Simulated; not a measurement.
## Single-point calculation of Hf$_{8}$O$_{19}$ (part 2 of 3)

Hf$_{8}$O$_{19}$ (slab, 27 atoms in the cell); DFT PBE+D3(BJ), scalar-relativistic, plane waves, PAW, no spin polarisation; cutoff 420 eV, 3×3×1 k-mesh, Gaussian smearing of 0.05 eV. The structure derives from an entry of the Crystallography Open Database. It belongs to a series of runs on one base structure; here: the whole at its places in the relaxed adsorbed structure.

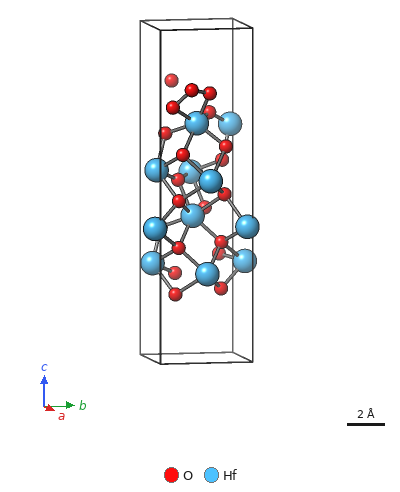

Fig. 1: The structure (ball-and-stick view of the cell of the calculation, with the vacuum cut short, seen slightly off an axis). An atom can appear more than once, as a periodic image.

**What the program printed, continued**
```
SCF iter   1: F=—  HF=-136586.034602 eV  |F-HF|=—  |Δ(HF+E_count)|=         —  Δρ=9.43e-3  dr2=2.58e0  ethr=1.77e-3  p=0.366 e·Å  D=8.57e-2 V/Å  ΔV_dip=-2.49 eV  dr2_dipole=9.71e-1  V_vac-E_F(+/−)=5.91/8.40 eV  ⟨swp⟩=6.4  Hψ=3663  notcnv=0  defer=96
efield: sawtooth ramp at fractional position 0.9532 (placed from the atoms, in the widest stretch of the axis that holds none; the zero of the levels goes with the place), width 0.0400; the density the first Hamiltonian is built on has a dipole p = 0.366 e·Å; the dipole correction subtracts the counter field D = 8.57e-2 V/Å, which shifts the + side's vacuum level by -2.49 eV against the − side's; the planar-averaged density in the ramp window peaks in size at 4.0e-6 e/Å³
preconditioner: auto → LDOS  [metal: Δε(μ)=0.059 eV  Ē_g=17.307 eV  σ=0.050 eV  W_gap=0.49  n_scr=156 (ndim 8)  ℏωp=23.3 eV  f_vac=0.578  D(μ)=8.53/eV (n_scr^D=40)  β→1.0]
SCF iter   2: F=—  HF=-136625.471844 eV  |F-HF|=—  |Δ(HF+E_count)|=    3.94e1  Δρ=1.48e-1  dr2=2.84e3  ethr=8.01e-4  p=-1.297 e·Å  D=-3.03e-1 V/Å  ΔV_dip=8.80 eV  dr2_dipole=1.50e3  V_vac-E_F(+/−)=10.69/1.88 eV  ⟨swp⟩=5.2  Hψ=2065  notcnv=0  defer=134  recentre
SCF iter   3: F=—  HF=-136585.998358 eV  |F-HF|=—  |Δ(HF+E_count)|=    3.95e1  Δρ=7.50e-3  dr2=2.21e0  ethr=8.01e-4  p=0.359 e·Å  D=8.39e-2 V/Å  ΔV_dip=-2.44 eV  dr2_dipole=8.96e-1  V_vac-E_F(+/−)=6.00/8.44 eV  ⟨swp⟩=4.0  Hψ=1956  notcnv=0  defer=126
SCF iter   4: F=—  HF=-136585.922728 eV  |F-HF|=—  |Δ(HF+E_count)|=   7.56e-2  Δρ=6.70e-3  dr2=1.86e0  ethr=6.87e-4  p=0.363 e·Å  D=8.48e-2 V/Å  ΔV_dip=-2.46 eV  dr2_dipole=8.94e-1  V_vac-E_F(+/−)=5.95/8.42 eV  ⟨swp⟩=2.0  Hψ=1139  notcnv=0  defer=138
SCF iter   5: F=—  HF=-136585.820389 eV  |F-HF|=—  |Δ(HF+E_count)|=   1.02e-1  Δρ=5.06e-3  dr2=1.47e0  ethr=5.78e-4  p=0.333 e·Å  D=7.78e-2 V/Å  ΔV_dip=-2.26 eV  dr2_dipole=7.53e-1  V_vac-E_F(+/−)=6.14/8.40 eV  ⟨swp⟩=1.0  Hψ=890  notcnv=0  defer=139
SCF iter   6: F=—  HF=-136585.681411 eV  |F-HF|=—  |Δ(HF+E_count)|=   1.39e-1  Δρ=3.79e-3  dr2=9.88e-1  ethr=4.55e-4  p=0.259 e·Å  D=6.06e-2 V/Å  ΔV_dip=-1.76 eV  dr2_dipole=5.31e-1  V_vac-E_F(+/−)=6.56/8.32 eV  ⟨swp⟩=1.6  Hψ=1118  notcnv=0  defer=138
SCF iter   7: F=—  HF=-136586.179256 eV  |F-HF|=—  |Δ(HF+E_count)|=   4.98e-1  Δρ=4.00e-2  dr2=6.09e1  ethr=3.07e-4  p=0.154 e·Å  D=3.61e-2 V/Å  ΔV_dip=-1.05 eV  dr2_dipole=3.32e1  V_vac-E_F(+/−)=6.76/7.81 eV  ⟨swp⟩=4.2  Hψ=1325  notcnv=0  defer=135  recentre
SCF iter   8: F=—  HF=-136585.887696 eV  |F-HF|=—  |Δ(HF+E_count)|=   2.92e-1  Δρ=2.90e-2  dr2=3.14e1  ethr=3.07e-4  p=0.182 e·Å  D=4.25e-2 V/Å  ΔV_dip=-1.23 eV  dr2_dipole=1.70e1  V_vac-E_F(+/−)=6.76/7.99 eV  ⟨swp⟩=2.4  Hψ=1016  notcnv=0  defer=135
SCF iter   9: F=—  HF=-136585.655764 eV  |F-HF|=—  |Δ(HF+E_count)|=   2.32e-1  Δρ=4.31e-3  dr2=8.14e-1  ethr=3.07e-4  p=0.236 e·Å  D=5.52e-2 V/Å  ΔV_dip=-1.60 eV  dr2_dipole=4.19e-1  V_vac-E_F(+/−)=6.67/8.27 eV  ⟨swp⟩=3.0  Hψ=1042  notcnv=0  defer=134
SCF iter  10: F=—  HF=-136585.691255 eV  |F-HF|=—  |Δ(HF+E_count)|=   3.55e-2  Δρ=1.51e-2  dr2=8.76e0  ethr=2.53e-4  p=0.207 e·Å  D=4.84e-2 V/Å  ΔV_dip=-1.40 eV  dr2_dipole=4.75e0  V_vac-E_F(+/−)=6.73/8.14 eV  ⟨swp⟩=2.0  Hψ=1235  notcnv=0  defer=134  recentre
SCF iter  11: F=—  HF=-136585.640867 eV  |F-HF|=—  |Δ(HF+E_count)|=   5.04e-2  Δρ=3.09e-3  dr2=1.87e-1  ethr=2.53e-4  p=0.224 e·Å  D=5.24e-2 V/Å  ΔV_dip=-1.52 eV  dr2_dipole=8.43e-2  V_vac-E_F(+/−)=6.69/8.21 eV  ⟨swp⟩=1.4  Hψ=895  notcnv=0  defer=134
SCF iter  12: F=—  HF=-136585.642482 eV  |F-HF|=—  |Δ(HF+E_count)|=   1.61e-3  Δρ=3.88e-3  dr2=6.34e-1  ethr=5.81e-5  p=0.233 e·Å  D=5.45e-2 V/Å  ΔV_dip=-1.58 eV  dr2_dipole=3.34e-1  V_vac-E_F(+/−)=6.64/8.22 eV  ⟨swp⟩=1.8  Hψ=840  notcnv=0  defer=134  recentre
SCF iter  13: F=—  HF=-136585.638553 eV  |F-HF|=—  |Δ(HF+E_count)|=   3.93e-3  Δρ=2.48e-3  dr2=2.70e-1  ethr=5.81e-5  p=0.229 e·Å  D=5.36e-2 V/Å  ΔV_dip=-1.56 eV  dr2_dipole=1.43e-1  V_vac-E_F(+/−)=6.66/8.22 eV  ⟨swp⟩=1.2  Hψ=837  notcnv=0  defer=134
SCF iter  14: F=—  HF=-136585.637146 eV  |F-HF|=—  |Δ(HF+E_count)|=   1.41e-3  Δρ=1.28e-3  dr2=1.48e-2  ethr=5.81e-5  p=0.224 e·Å  D=5.23e-2 V/Å  ΔV_dip=-1.52 eV  dr2_dipole=3.96e-3  V_vac-E_F(+/−)=6.68/8.20 eV  ⟨swp⟩=1.2  Hψ=1006  notcnv=0  defer=134
SCF iter  15: F=—  HF=-136585.636728 eV  |F-HF|=—  |Δ(HF+E_count)|=   4.18e-4  Δρ=1.46e-3  dr2=4.24e-2  ethr=4.58e-6  p=0.223 e·Å  D=5.21e-2 V/Å  ΔV_dip=-1.51 eV  dr2_dipole=1.89e-2  V_vac-E_F(+/−)=6.69/8.20 eV  ⟨swp⟩=2.0  Hψ=1295  notcnv=0  defer=134
SCF iter  16: F=—  HF=-136585.636344 eV  |F-HF|=—  |Δ(HF+E_count)|=   3.84e-4  Δρ=7.24e-4  dr2=5.40e-3  ethr=4.58e-6  p=0.223 e·Å  D=5.22e-2 V/Å  ΔV_dip=-1.51 eV  dr2_dipole=1.33e-3  V_vac-E_F(+/−)=6.68/8.20 eV  ⟨swp⟩=1.2  Hψ=838  notcnv=0  defer=134
SCF iter  17: F=—  HF=-136585.636323 eV  |F-HF|=—  |Δ(HF+E_count)|=   2.12e-5  Δρ=4.11e-4  dr2=1.37e-3  ethr=1.68e-6  p=0.223 e·Å  D=5.20e-2 V/Å  ΔV_dip=-1.51 eV  dr2_dipole=5.36e-5  V_vac-E_F(+/−)=6.69/8.20 eV  ⟨swp⟩=1.6  Hψ=854  notcnv=0  defer=134
SCF iter  18: F=—  HF=-136585.636425 eV  |F-HF|=—  |Δ(HF+E_count)|=   1.02e-4  Δρ=4.15e-4  dr2=3.54e-3  ethr=4.25e-7  p=0.222 e·Å  D=5.18e-2 V/Å  ΔV_dip=-1.50 eV  dr2_dipole=1.46e-3  V_vac-E_F(+/−)=6.69/8.19 eV  ⟨swp⟩=2.0  Hψ=1432  notcnv=0  defer=134  recentre
SCF iter  19: F=—  HF=-136585.636455 eV  |F-HF|=—  |Δ(HF+E_count)|=   3.02e-5  Δρ=2.72e-4  dr2=7.73e-4  ethr=4.25e-7  p=0.222 e·Å  D=5.19e-2 V/Å  ΔV_dip=-1.51 eV  dr2_dipole=1.34e-4  V_vac-E_F(+/−)=6.69/8.20 eV  ⟨swp⟩=1.2  Hψ=837  notcnv=0  defer=134
SCF iter  20: F=—  HF=-136585.636531 eV  |F-HF|=—  |Δ(HF+E_count)|=   7.52e-5  Δρ=1.74e-4  dr2=2.43e-4  ethr=2.40e-7  p=0.222 e·Å  D=5.18e-2 V/Å  ΔV_dip=-1.50 eV  dr2_dipole=1.06e-5  V_vac-E_F(+/−)=6.69/8.20 eV  ⟨swp⟩=2.0  Hψ=1104  notcnv=0  defer=134
SCF iter  21: F=—  HF=-136585.636568 eV  |F-HF|=—  |Δ(HF+E_count)|=   3.78e-5  Δρ=1.31e-4  dr2=1.35e-4  ethr=7.55e-8  p=0.222 e·Å  D=5.18e-2 V/Å  ΔV_dip=-1.50 eV  dr2_dipole=3.59e-6  V_vac-E_F(+/−)=6.69/8.20 eV  ⟨swp⟩=2.0  Hψ=1255  notcnv=0  defer=134
SCF iter  22: F=—  HF=-136585.636592 eV  |F-HF|=—  |Δ(HF+E_count)|=   2.39e-5  Δρ=8.77e-5  dr2=5.93e-5  ethr=4.19e-8  p=0.222 e·Å  D=5.18e-2 V/Å  ΔV_dip=-1.50 eV  dr2_dipole=2.76e-7  V_vac-E_F(+/−)=6.69/8.20 eV  ⟨swp⟩=2.0  Hψ=1459  notcnv=0  defer=134
SCF iter  23: F=—  HF=-136585.636281 eV  |F-HF|=—  |Δ(HF+E_count)|=   3.11e-4  Δρ=6.76e-5  dr2=3.75e-5  ethr=1.84e-8  p=0.222 e·Å  D=5.18e-2 V/Å  ΔV_dip=-1.50 eV  dr2_dipole=1.16e-6  V_vac-E_F(+/−)=6.69/8.20 eV  ⟨swp⟩=2.0  Hψ=1394  notcnv=0  defer=134
SCF iter  24: F=—  HF=-136585.636288 eV  |F-HF|=—  |Δ(HF+E_count)|=   7.42e-6  Δρ=5.88e-5  dr2=2.92e-5  ethr=1.16e-8  p=0.222 e·Å  D=5.19e-2 V/Å  ΔV_dip=-1.51 eV  dr2_dipole=9.84e-7  V_vac-E_F(+/−)=6.69/8.20 eV  ⟨swp⟩=2.0  Hψ=901  notcnv=0  defer=134
SCF iter  25: F=—  HF=-136585.636301 eV  |F-HF|=—  |Δ(HF+E_count)|=   1.30e-5  Δρ=3.59e-5  dr2=1.14e-5  ethr=9.06e-9  p=0.222 e·Å  D=5.19e-2 V/Å  ΔV_dip=-1.51 eV  dr2_dipole=1.41e-7  V_vac-E_F(+/−)=6.69/8.20 eV  ⟨swp⟩=2.0  Hψ=1178  notcnv=0  defer=134
SCF iter  26: F=—  HF=-136585.636309 eV  |F-HF|=—  |Δ(HF+E_count)|=   7.53e-6  Δρ=2.06e-5  dr2=4.83e-6  ethr=3.54e-9  p=0.222 e·Å  D=5.19e-2 V/Å  ΔV_dip=-1.51 eV  dr2_dipole=7.39e-7  V_vac-E_F(+/−)=6.69/8.20 eV  ⟨swp⟩=2.0  Hψ=1474  notcnv=0  defer=134
SCF iter  27: F=—  HF=-136585.636314 eV  |F-HF|=—  |Δ(HF+E_count)|=   4.92e-6  Δρ=1.31e-5  dr2=1.45e-6  ethr=1.50e-9  p=0.222 e·Å  D=5.18e-2 V/Å  ΔV_dip=-1.50 eV  dr2_dipole=1.46e-8  V_vac-E_F(+/−)=6.69/8.20 eV  ⟨swp⟩=3.0  Hψ=1461  notcnv=0  defer=134
SCF iter  28: F=—  HF=-136585.636316 eV  |F-HF|=—  |Δ(HF+E_count)|=   1.82e-6  Δρ=8.31e-6  dr2=5.76e-7  ethr=4.50e-10  p=0.222 e·Å  D=5.18e-2 V/Å  ΔV_dip=-1.50 eV  dr2_dipole=1.09e-8  V_vac-E_F(+/−)=6.69/8.20 eV  ⟨swp⟩=3.0  Hψ=1510  notcnv=0  defer=134
SCF iter  29: F=—  HF=-136585.636316 eV  |F-HF|=—  |Δ(HF+E_count)|=   1.15e-7  Δρ=6.72e-6  dr2=3.67e-7  ethr=1.79e-10  p=0.222 e·Å  D=5.18e-2 V/Å  ΔV_dip=-1.50 eV  dr2_dipole=1.00e-11  V_vac-E_F(+/−)=6.69/8.20 eV  ⟨swp⟩=2.0  Hψ=1431  notcnv=0  defer=134
SCF iter  30: F=—  HF=-136585.636316 eV  |F-HF|=—  |Δ(HF+E_count)|=   5.12e-7  Δρ=4.76e-6  dr2=1.99e-7  ethr=1.14e-10  p=0.222 e·Å  D=5.18e-2 V/Å  ΔV_dip=-1.50 eV  dr2_dipole=1.07e-9  V_vac-E_F(+/−)=6.69/8.20 eV  ⟨swp⟩=2.0  Hψ=1382  notcnv=0  defer=134
SCF iter  31: F=—  HF=-136585.636316 eV  |F-HF|=—  |Δ(HF+E_count)|=   2.05e-7  Δρ=3.68e-6  dr2=1.22e-7  ethr=6.18e-11  p=0.222 e·Å  D=5.18e-2 V/Å  ΔV_dip=-1.50 eV  dr2_dipole=2.63e-11  V_vac-E_F(+/−)=6.69/8.20 eV  ⟨swp⟩=2.0  Hψ=1050  notcnv=0  defer=134
SCF iter  32: F=-136585.636317 eV  HF=-136585.636317 eV  |F-HF|=4.52e-7  |Δ(HF+E_count)|=   2.29e-7  Δρ=3.11e-6  dr2=9.29e-8  ethr=3.11e-11  p=0.222 e·Å  D=5.18e-2 V/Å  ΔV_dip=-1.50 eV  dr2_dipole=4.07e-9  V_vac-E_F(+/−)=6.69/8.20 eV  ⟨swp⟩=14.8  Hψ=4392  notcnv=0
SCF 1 converged in 32 iterations: F = -136585.636317 eV  dr2 = 9.29e-8
  greatest PAW one-centre occupation: 0.999 electrons in one spin orbital (limit 2), on the Hf atom at site 15 (counted from 0), in its partial waves of l = 0
SCF converged after 32 iterations
Free energy (F): -136585.636317 eV
Harris-Foulkes:  -136585.636317 eV  (|F-HF|=4.52e-7)
Internal energy: -136585.615096 eV  (E = F + TS)
E sigma→0 (E₀):  -136585.625707 eV
Entropy (-TS):   -0.021221 eV (-0.786 meV/atom)
Fermi energy:    1.026596 eV
Dipole field:    D = 0.051885 V/Å  (p = 0.221950 e·Å, saw-weighted, corrected)
Work function:   Φ+ = 6.6899 eV   Φ− = 8.1960 eV
Levels:          The Fermi level and band energies are counted from a zero that moves with the ramp; work functions are not
--- Per-component energies (eV) ---
  E_band       = -4343.093539
  E_kinetic    = 6673.778456
  E_local      = -697836.487339  (includes V_loc(G=0)·N_el)
  E_nonlocal   = -9030.524892
  E_hartree    = 344512.024717
  E_xc         = -3792.408020
  E_vxc        = -3905.173985  (∫ρ·V_xc dr)
  E_paw        = -58415.982511  (= ΣΔE_a)
  E_vpaw       = 10726.828961  (= ΣTr[D̂ρ^β])
  E_aug_tail   = 0.046289  (compensation charges beyond the density's cutoff)
  E_efield     = 0.005758  (sawtooth field / dipole correction)
  E_vefield    = 4.394888  (∫n·V_field dr)
  E_ewald      = 281308.373051
  E_disp       = -4.440604  (pairwise vdW)
  E_smearing   = -0.021221  (= −TS)
  E_closure    = -0.000000  (closes the sum)
  Σ components = -136585.636317   (vs F -136585.636317, Δ=0.00e0)
--- Forces (eV/Å), atoms counted from 1 ---
  atom   1  O     -0.22892677     0.23058300     1.37442303
  atom   2  O      1.46041284     0.19015796     0.86957446
  atom   3  O     -0.64296591     0.28644399     0.00304620
  atom   4  Hf    -1.21864325    -1.22295384    -0.82996912
  atom   5  Hf     0.49667484     0.25391949    -2.68394557
  atom   6  O     -0.28686691    -0.02412666     0.10908069
  atom   7  O      0.27117631     0.44439671     0.67413988
  atom   8  O      0.22296541    -0.27199370     1.01122118
  atom   9  O     -0.06805298     0.19630400     0.73918371
  atom  10  Hf     0.08246127     0.13490104    -0.85956664
  atom  11  Hf    -0.02854363    -0.12494963    -0.80559420
  atom  12  O     -0.06007956    -0.09913008     0.39467222
  atom  13  O     -0.00252444    -0.00248939    -0.00187084
  atom  14  O     -0.00395269     0.00466510     0.00208226
  atom  15  O     -0.00192310     0.00072316    -0.00071145
  atom  16  Hf     0.02130529    -0.00496088     0.01149579
  atom  17  Hf    -0.00755646     0.01500359    -0.00120157
  atom  18  O     -0.00404236    -0.00676077     0.00504967
  atom  19  O     -0.00136760     0.01105915    -0.00108244
  atom  20  O     -0.00992701    -0.00618414     0.00194591
  atom  21  O     -0.00375444     0.00343741     0.01157591
  atom  22  Hf    -0.00145430     0.01719484    -0.01238665
  atom  23  Hf     0.02435960    -0.03570144    -0.01378097
  atom  24  O      0.00836055     0.00307189     0.01653586
  atom  25  O     -0.00524906    -0.00006691    -0.01131112
  atom  26  O      0.00061489     0.00163656    -0.00198634
  atom  27  O     -0.01238422     0.00582579    -0.00045628
  max |Σ_I F_I| component: 1.64e-4 eV/Å
--- Band table (eV; the first three rows and the last of 5) ---
  k-point 0: bands = ["-60.5788", "-60.5324", "-60.5028", "-60.4041", "-60.2716", "-60.1977", "-59.7965", "-59.2560", "-29.5902", "-29.5417", "-29.4933", "-29.4389", "-29.3763", "-29.3297", "-29.2855", "-29.2564", "-29.2452", "-29.2183", "-29.1782", "-29.1273", "-29.1172", "-29.0938", "-29.0390", "-28.9573", "-28.9250", "-28.8763", "-28.6423", "-28.4928", "-28.4543", "-28.0904", "-27.9987", "-27.9884", "-22.8545", "-17.9188", "-17.7390", "-17.2574", "-16.7980", "-16.6888", "-16.6033", "-16.4655",
      "-16.3148", "-16.2289", "-16.1734", "-15.9521", "-15.7553", "-15.6791", "-15.5701", "-15.0174", "-14.4311", "-14.2761", "-13.1520", "-10.4618", "-10.4587", "-10.4527", "-10.4407", "-10.4390", "-10.4302", "-10.4268", "-10.4060", "-10.3988", "-10.3947", "-10.3870", "-10.3829", "-10.3768", "-10.3725", "-10.3641", "-10.3630", "-10.3589", "-10.3494", "-10.3410", "-10.3336", "-10.3310", "-10.2788", "-10.2683", "-10.2634", "-10.2598", "-10.2467", "-10.2232", "-10.2048", "-10.1517",
      "-10.1459", "-10.1415", "-10.1346", "-10.1331", "-10.1183", "-10.1166", "-10.0706", "-10.0673", "-10.0597", "-10.0505", "-10.0438", "-10.0372", "-10.0343", "-9.7363", "-9.7271", "-9.7102", "-9.6890", "-9.6787", "-9.6189", "-9.6134", "-9.1349", "-9.1302", "-9.1270", "-9.1141", "-9.1097", "-9.0924", "-9.0841", "-6.7020", "-5.7194", "-5.2483", "-5.1379", "-4.7533", "-4.6548", "-4.4203", "-4.3528", "-4.2382", "-4.1590", "-4.0784", "-3.9143", "-3.5458",
      "-3.4942", "-3.3754", "-3.2641", "-3.0603", "-3.0119", "-2.9193", "-2.7839", "-2.6610", "-2.5342", "-2.4389", "-2.3549", "-2.2426", "-2.1147", "-2.0745", "-2.0263", "-1.9812", "-1.8604", "-1.7842", "-1.7007", "-1.5822", "-1.5581", "-1.3521", "-1.3151", "-1.2884", "-1.2357", "-1.0433", "-0.9543", "-0.8936", "-0.7124", "-0.6831", "-0.6247", "-0.5089", "-0.4577", "-0.3710", "-0.1270", "0.0073", "0.2765", "0.4220", "0.7233", "1.0003",
      "1.0172", "1.4866", "3.6083", "4.5965", "4.8241", "4.9618", "5.1462", "5.3430", "5.3708", "5.5104", "5.6144", "5.7268", "5.8453", "5.8809", "6.0194", "6.1289", "6.3301", "6.4946", "6.6188", "6.6746", "6.7447", "6.8420", "6.9616", "7.0487", "7.0563", "7.1638", "7.3136", "7.4685", "7.6505", "7.7970", "7.9276", "7.9626", "8.0650", "8.1919"]
```

Timing: the PBE+D3(BJ) single point behind this (27 atoms in its input) took 29 s of wall time on 4 threads of Intel Xeon 6975P-C (Granite Rapids), with a peak memory of 2.8 GiB. The command was `dft run input.yaml --threads 4 --pin off --max-ram 10240MiB --backend cpu --events-out ev --progress --plain --runs-dir out`. The host was shared, so the time is rough. The program was a development build.
